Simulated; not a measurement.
## Electronic structure of C$_{2}$H$_{8}$Si$_{2}$ (charge +1, doublet) in real space

Input file:

```
crystal:
  periodic: [false, false, false]
  atoms:
    - {symbol: C, position_ang: [0.868255, 2.010994, -2.022714]}
    - {symbol: C, position_ang: [-0.091243, 2.682004, 2.135069]}
    - {symbol: Si, position_ang: [-0.159028, 0.874556, -0.996163]}
    - {symbol: Si, position_ang: [-0.656582, 1.222519, 1.159933]}
    - {symbol: H, position_ang: [1.216348, 2.888389, -1.460409]}
    - {symbol: H, position_ang: [0.279224, 2.348261, -2.892923]}
    - {symbol: H, position_ang: [1.741525, 1.460286, -2.412688]}
    - {symbol: H, position_ang: [-0.708569, -0.361118, -1.606623]}
    - {symbol: H, position_ang: [-1.498102, 0.191027, 1.815229]}
    - {symbol: H, position_ang: [0.523763, 3.372738, 1.541915]}
    - {symbol: H, position_ang: [0.490842, 2.334761, 3.006024]}
    - {symbol: H, position_ang: [-0.970982, 3.222777, 2.524409]}
basis:
  gaussian: {orbitals: def2-TZVPD}
total_charge: 1
magnetization: {spin_polarized: true, initial_magnetization: 1}
hamiltonian: {xc: {name: PBE0}}
output: {forces: true, orbitals: {seedname: orbitals}}
```

Command:

```sh
dft run input.yaml --threads 2 --pin off --max-ram 4350MiB --events-out events.jsonl --progress --plain --runs-dir runs
```

Geometry: PBE0-D3(BJ)/def2-SVP.

The calculation used isolated molecule in a Gaussian basis; Kohn-Sham density functional theory, functional PBE0.

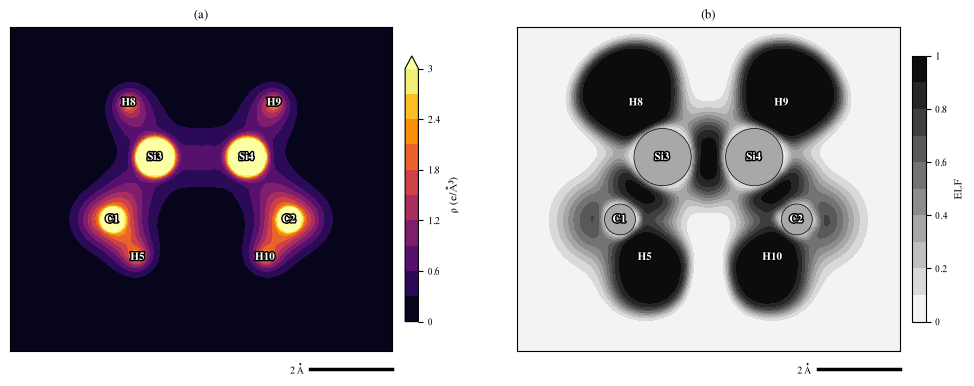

Figure 1. (a) electron density; (b) ELF on the plane of atoms Si4, C2 and H10. Grey discs cover the atomic cores in the ELF map.

### What do the fields say about this system?

- Atoms in the plane: C, Si and H.
- C–Si (1.84 Å): the density is about 1 e/Å³ at the midpoint; the ELF peaks at about 0.95 between the atoms, as expected for localised, covalent bonding.
- Si–Si (2.24 Å): ρ at the midpoint is about 0.69 e/Å³; the ELF peaks at about 0.95 between the atoms: localised, covalent bonding.
- C–H (1.10 Å): ρ at the midpoint is about 1.9 e/Å³; the ELF climbs to about 1 towards the hydrogen, as it does in any bond to H: an ordinary covalent bond to hydrogen.
- Si–H (1.48 Å): the density is about 0.85 e/Å³ at the midpoint; the ELF climbs to about 1 towards the hydrogen.

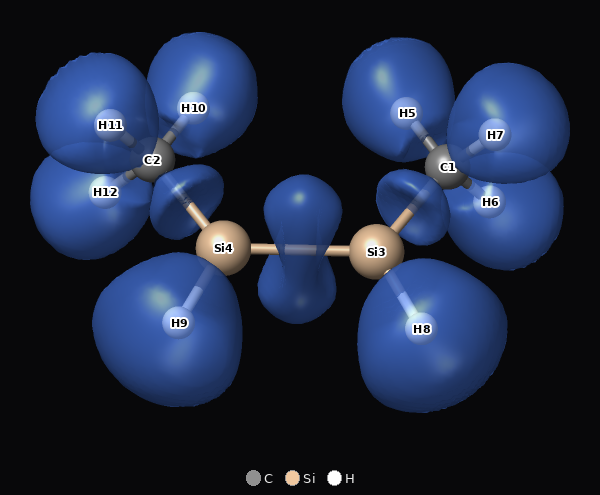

Figure 2. Isosurface of the electron localisation function at 0.8 (blue), seen at a tilt. Only the valence region is drawn (cores and ρ < 0.01 e/Å³ removed).

### Identify the bonds, lone pairs and shells in this picture.

At this value the surface marks out two regions between bonded C–Si atoms (shared pairs), one region between bonded Si–Si atoms (shared pairs) and eight regions around hydrogen nuclei.

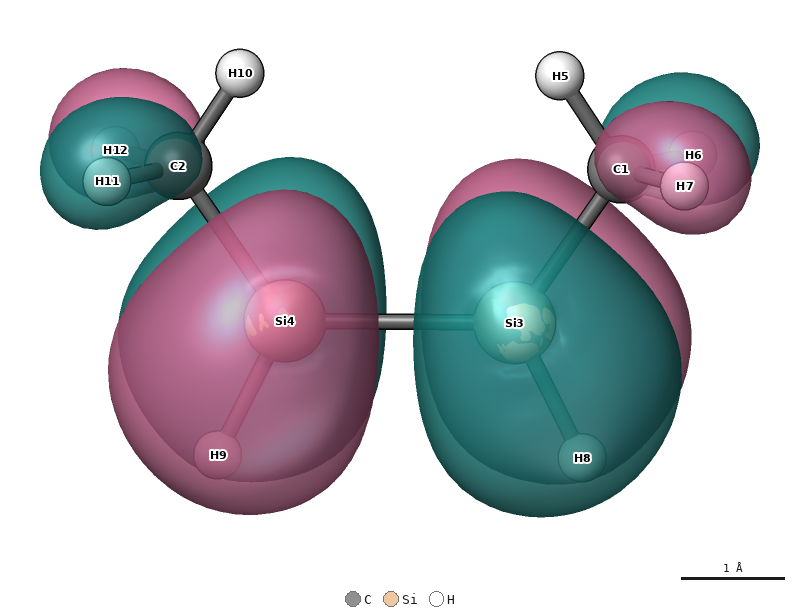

Figure 3. The LUMO (α) at ±0.06 Å⁻³ᐟ² (teal and pink are the two phases), seen at a tilt.

### Where does this orbital lie, and at what energy?

It lies mainly on Si4 (about 40 %) and Si3 (about 40 %); π-antibonding (π*) across Si4–Si3. Its energy is −6.90 eV.

The run behind this (12 atoms in its input) took 13 s of wall time on 2 threads of Arm Neoverse V1. The host was shared, so the time is rough. The program was a development build.
